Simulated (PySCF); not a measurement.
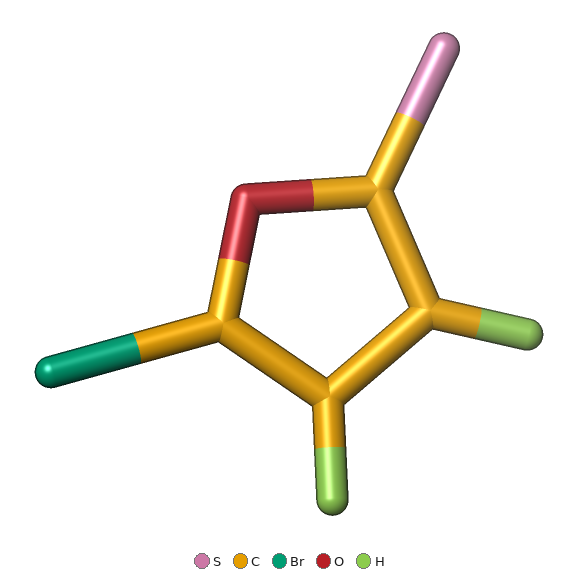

State: charge −1, singlet. The geometry was computed by an optimisation with GFN2-xTB. No frequency run is at hand to confirm it as a minimum. Level of theory: ωB97X-D/def2-SVPD, gas phase (PySCF 2.14.0).

Q: What is the HOMO energy (Kohn–Sham orbital)?

A: −2.25 eV.

Q: What is the mean static polarisability?

A: 114.1 bohr³.

The geometry is semi-empirical. Around Br such bond lengths and angles can be off by a tenth of an ångström or more and by several degrees, and values that hang on the shape move with them.

The TDDFT wB97X-D/def2-SVPD run behind this (9 atoms in its input) needed 42 s (wall time) on one thread of Arm Neoverse V1, with a peak memory of 0.75 GiB. The host was shared with other jobs, which can slow a run.
